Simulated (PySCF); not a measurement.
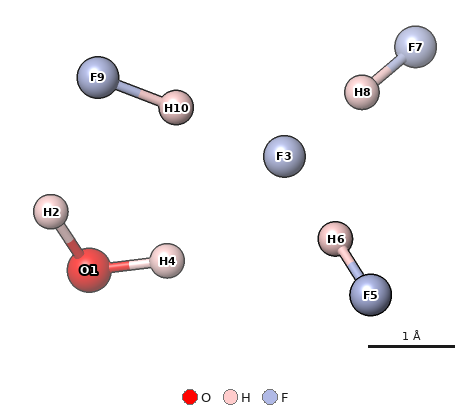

Fig. 1: The structure as given in the input (ball-and-stick view, seen at a tilt; atoms are numbered from 1 in the order of the input).

Geometry relaxation, with input and output: H5OF4 (charge −1)

- system: H5OF4, charge −1
- method: PBE0-D3(BJ)/def2-SVPD geometry optimisation, gas phase (PySCF 2.14.0)

The input:
```
{"job": {"xc": "PBE0", "basis": "def2-SVPD", "d3": "d3bj", "grid": 2, "kind": "geom", "shake": 0.01}, "charge": -1, "multiplicity": 1, "parts": [{"atoms": "0-1", "charge": -1, "multiplicity": 1}, {"atoms": "2-3", "charge": 0, "multiplicity": 1}, {"atoms": "4-5", "charge": 0, "multiplicity": 1}, {"atoms": "6-7", "charge": 0, "multiplicity": 1}, {"atoms": "8-9", "charge": 0, "multiplicity": 1}]}
O      0.047562    -0.232341     0.265015
H     -0.456512     0.602283     0.448177
F     -2.471406    -0.558636    -1.358414
H     -0.520642    -0.679300    -0.347500
F     -1.882761    -0.536384    -3.722694
H     -2.120143    -0.537466    -2.768027
F     -3.979088    -2.307281    -0.658860
H     -3.353716    -1.598749    -0.943147
F     -2.372054     1.504813    -0.089665
H     -2.451304     0.667461    -0.625514
```

The first line tells a small driver script what to run in PySCF; the rest is the geometry in Å.

Command:
```bash
OMP_NUM_THREADS=1 python <driver script> task.json out
```

The program's output:
```
step   0  E = -476.99226079  max force = 0.030818
step   1  E = -476.99400954  max force = 0.009028
step   2  E = -476.99389379  max force = 0.006010
step   3  E = -476.99420007  max force = 0.002664
step   4  E = -476.99416626  max force = 0.002126
step   5  E = -476.99426515  max force = 0.000497
step   6  E = -476.99427482  max force = 0.000798
step   7  E = -476.99429214  max force = 0.000488
step   8  E = -476.99429930  max force = 0.000442
optimisation converged
```

Trajectory as extended XYZ (Å, eV, eV/Å), 9 frames, from step=0 to step=8:
```
10
Properties=species:S:1:pos:R:3:forces:R:3 step=0 energy=-12979.62054
O     0.0476   -0.2323    0.2650    0.0379   1.5847   0.9261
H    -0.4565    0.6023    0.4482    0.5639  -1.1271  -0.2953
F    -2.4714   -0.5586   -1.3584    0.1444   0.1707   0.0525
H    -0.5206   -0.6793   -0.3475   -0.6765  -0.4531  -0.6527
F    -1.8828   -0.5364   -3.7227   -0.1388   0.0096   0.6028
H    -2.1201   -0.5375   -2.7680    0.1269  -0.0076  -0.6022
F    -3.9791   -2.3073   -0.6589    0.3667   0.3797  -0.1541
H    -3.3537   -1.5987   -0.9432   -0.4401  -0.4342   0.1896
F    -2.3721    1.5048   -0.0897    0.0209  -0.6494  -0.3812
H    -2.4513    0.6675   -0.6255   -0.0052   0.5269   0.3145
10
Properties=species:S:1:pos:R:3:forces:R:3 step=1 energy=-12979.66812
O     0.0037   -0.2475    0.2909    0.2284  -0.4643  -0.0900
H    -0.4569    0.5797    0.4210   -0.2328   0.4201   0.0846
F    -2.3056   -0.6204   -1.3086    0.0431  -0.0161  -0.0774
H    -0.6118   -0.7152   -0.2952    0.0329   0.0470   0.0222
F    -2.0487   -0.4454   -3.7424    0.0641  -0.0210  -0.0233
H    -2.1179   -0.5233   -2.7850   -0.0955   0.0266   0.0625
F    -3.9760   -2.2499   -0.6371   -0.0777  -0.1140   0.0495
H    -3.3059   -1.6082   -0.9000    0.0428   0.0853  -0.0340
F    -2.3336    1.4815   -0.1478    0.0120   0.1480   0.0803
H    -2.3800    0.6441   -0.6413   -0.0172  -0.1116  -0.0745
10
Properties=species:S:1:pos:R:3:forces:R:3 step=2 energy=-12979.66497
O     0.0110   -0.2548    0.2915   -0.0421   0.0593   0.0237
H    -0.4497    0.5820    0.4354    0.0432  -0.0658   0.0024
F    -2.3008   -0.6400   -1.3514   -0.0829   0.1701   0.2684
H    -0.6086   -0.7085   -0.2997    0.0120   0.0017  -0.0331
F    -2.0219   -0.4563   -3.7321   -0.0029   0.0554  -0.3090
H    -2.1576   -0.5101   -2.7792    0.0658  -0.0771   0.1504
F    -3.9749   -2.2526   -0.6242    0.0167   0.0000   0.0128
H    -3.3068   -1.6135   -0.9082   -0.0199  -0.0147  -0.0155
F    -2.3314    1.4901   -0.1456   -0.0164  -0.2284  -0.1131
H    -2.3844    0.6505   -0.6412    0.0266   0.0997   0.0131
10
Properties=species:S:1:pos:R:3:forces:R:3 step=3 energy=-12979.67331
O     0.0119   -0.2563    0.2913   -0.0519   0.1238   0.0372
H    -0.4489    0.5818    0.4381    0.0651  -0.1370  -0.0165
F    -2.3096   -0.6209   -1.3248   -0.0518   0.0291   0.0124
H    -0.6072   -0.7071   -0.3023    0.0005   0.0114  -0.0182
F    -2.0225   -0.4536   -3.7390   -0.0290   0.0064  -0.0044
H    -2.1532   -0.5143   -2.7834    0.0651  -0.0169  -0.0089
F    -3.9733   -2.2585   -0.6278    0.0347   0.0124  -0.0052
H    -3.3094   -1.6106   -0.9030   -0.0393  -0.0207   0.0145
F    -2.3319    1.4839   -0.1476    0.0012   0.0167   0.0069
H    -2.3833    0.6477   -0.6469    0.0054  -0.0253  -0.0178
10
Properties=species:S:1:pos:R:3:forces:R:3 step=4 energy=-12979.67239
O     0.0138   -0.2557    0.2927   -0.0013  -0.0654  -0.0384
H    -0.4488    0.5762    0.4424   -0.0277   0.0624   0.0285
F    -2.3393   -0.6059   -1.3332    0.0733  -0.0172   0.0452
H    -0.6025   -0.7033   -0.3067    0.0228  -0.0015   0.0060
F    -2.0381   -0.4511   -3.7411    0.0752  -0.0206  -0.0218
H    -2.1225   -0.5208   -2.7809   -0.1093   0.0318  -0.0210
F    -3.9685   -2.2681   -0.6217    0.0038  -0.0220   0.0120
H    -3.3181   -1.6106   -0.9022   -0.0211   0.0062  -0.0038
F    -2.3319    1.4856   -0.1490    0.0375   0.0478   0.0510
H    -2.3806    0.6472   -0.6456   -0.0530  -0.0216  -0.0578
10
Properties=species:S:1:pos:R:3:forces:R:3 step=5 energy=-12979.67508
O     0.0140   -0.2568    0.2921    0.0044  -0.0218  -0.0131
H    -0.4489    0.5753    0.4455   -0.0132   0.0159   0.0131
F    -2.3320   -0.6101   -1.3257    0.0099   0.0133  -0.0146
H    -0.6016   -0.7023   -0.3091    0.0058   0.0016  -0.0019
F    -2.0267   -0.4547   -3.7428    0.0203  -0.0056   0.0198
H    -2.1375   -0.5160   -2.7848   -0.0256   0.0014  -0.0181
F    -3.9689   -2.2699   -0.6215    0.0051  -0.0114   0.0054
H    -3.3175   -1.6121   -0.8998   -0.0130   0.0000   0.0040
F    -2.3264    1.4857   -0.1459    0.0025   0.0202   0.0051
H    -2.3880    0.6515   -0.6500    0.0037  -0.0135   0.0004
10
Properties=species:S:1:pos:R:3:forces:R:3 step=6 energy=-12979.67534
O     0.0142   -0.2590    0.2909   -0.0262   0.0373   0.0040
H    -0.4500    0.5726    0.4511    0.0177  -0.0410  -0.0032
F    -2.3392   -0.6016   -1.3292   -0.0130  -0.0241  -0.0008
H    -0.6003   -0.7004   -0.3141    0.0043  -0.0003  -0.0056
F    -2.0152   -0.4567   -3.7416   -0.0094  -0.0104  -0.0064
H    -2.1505   -0.5166   -2.7869    0.0272   0.0137  -0.0020
F    -3.9635   -2.2748   -0.6178    0.0238   0.0134  -0.0062
H    -3.3188   -1.6110   -0.8989   -0.0233  -0.0175   0.0145
F    -2.3260    1.4883   -0.1479    0.0135   0.0210   0.0270
H    -2.3852    0.6503   -0.6474   -0.0146   0.0079  -0.0212
10
Properties=species:S:1:pos:R:3:forces:R:3 step=7 energy=-12979.67581
O     0.0135   -0.2602    0.2898   -0.0126   0.0205  -0.0005
H    -0.4524    0.5690    0.4549    0.0057  -0.0251  -0.0027
F    -2.3468   -0.6007   -1.3299   -0.0034   0.0109  -0.0101
H    -0.5987   -0.6991   -0.3192   -0.0017  -0.0010  -0.0024
F    -2.0126   -0.4604   -3.7438   -0.0035  -0.0007   0.0044
H    -2.1480   -0.5136   -2.7888    0.0125  -0.0049  -0.0001
F    -3.9612   -2.2808   -0.6133    0.0086   0.0031  -0.0006
H    -3.3217   -1.6135   -0.8962   -0.0066  -0.0066   0.0072
F    -2.3219    1.4904   -0.1440    0.0057  -0.0042  -0.0028
H    -2.3878    0.6562   -0.6499   -0.0048   0.0081   0.0075
10
Properties=species:S:1:pos:R:3:forces:R:3 step=8 energy=-12979.67601
O     0.0110   -0.2621    0.2871    0.0093  -0.0176  -0.0063
H    -0.4579    0.5633    0.4583   -0.0155   0.0095  -0.0015
F    -2.3567   -0.5930   -1.3336   -0.0086   0.0041  -0.0031
H    -0.5985   -0.6987   -0.3262   -0.0035   0.0019   0.0011
F    -2.0085   -0.4637   -3.7448    0.0056  -0.0030  -0.0058
H    -2.1453   -0.5140   -2.7899   -0.0035   0.0007   0.0062
F    -3.9543   -2.2867   -0.6072    0.0019   0.0017   0.0020
H    -3.3229   -1.6136   -0.8934    0.0044  -0.0018   0.0009
F    -2.3144    1.4928   -0.1410   -0.0128  -0.0023  -0.0024
H    -2.3942    0.6614   -0.6500    0.0227   0.0068   0.0089
```

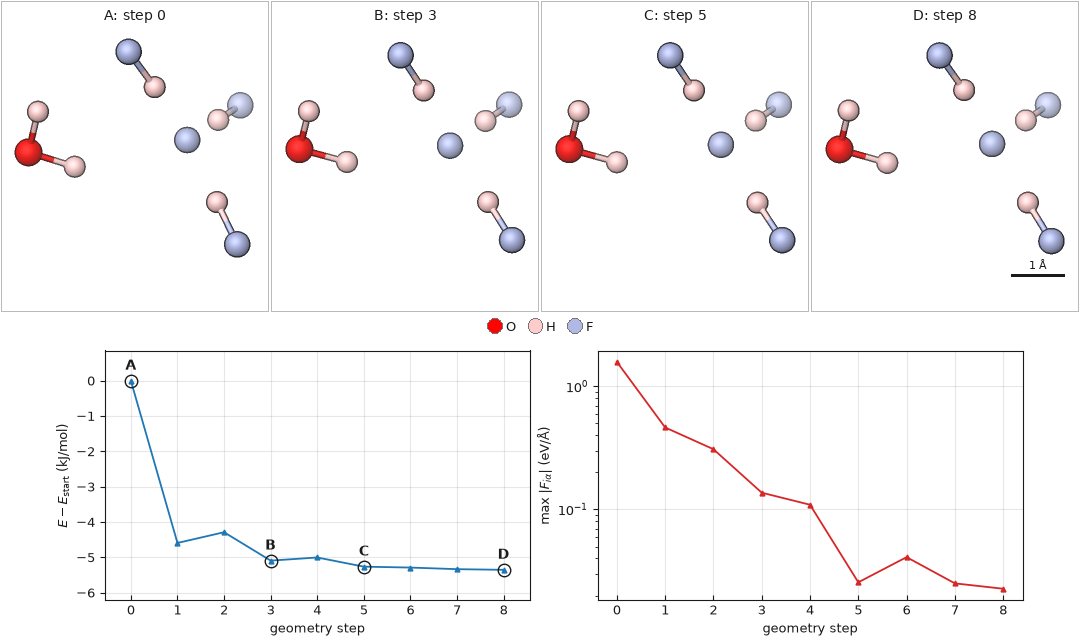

Fig. 2: Frames of the relaxation (ball-and-stick view, seen at a tilt) above the curves, on which the letters mark them (steps are counted from 0).

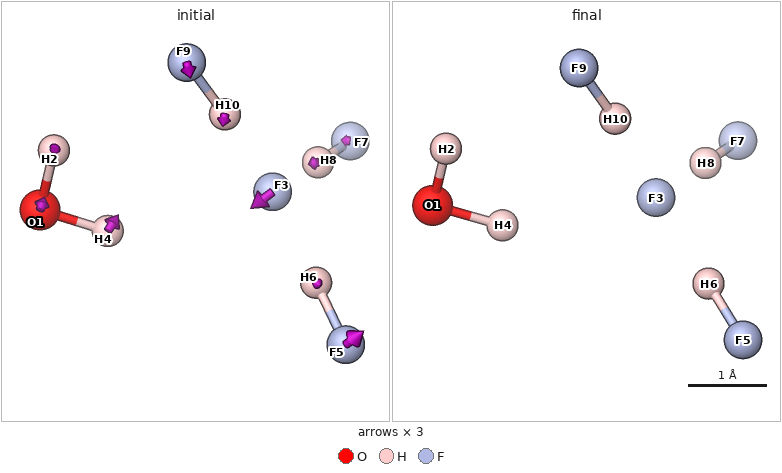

Fig. 3: Before (left) and after (right) the relaxation, at one scale (ball-and-stick view, seen at a tilt). The pink arrows give the displacements, magnified 3 times. After 8 geometry steps the energy has fallen by 5.35 kJ/mol. The largest force component goes from 1.6 to 0.023 eV/Å. The largest move after the best rigid fit is that of F3, 0.12 Å. By element the largest moves are F 0.12 Å, H 0.09 Å, O 0.07 Å. Among the contacts that change: O1–H2 0.992 → 0.965 Å, O1–H4 0.948 → 0.969 Å, F7–H8 0.987 → 0.966 Å, F9–H10 0.997 → 0.978 Å. (Atoms are counted from 1 in the order of the input.)

Summary:

```tsv
quantity	value
outcome	converged
total energy	−476.994299 hartree
point group	Cs
hardware	1 CPU thread, shared host
wall time	51 s
peak memory	0.75 GiB
```

Hardware used: one thread of Intel Xeon 6975P-C. The machine was shared with other jobs.
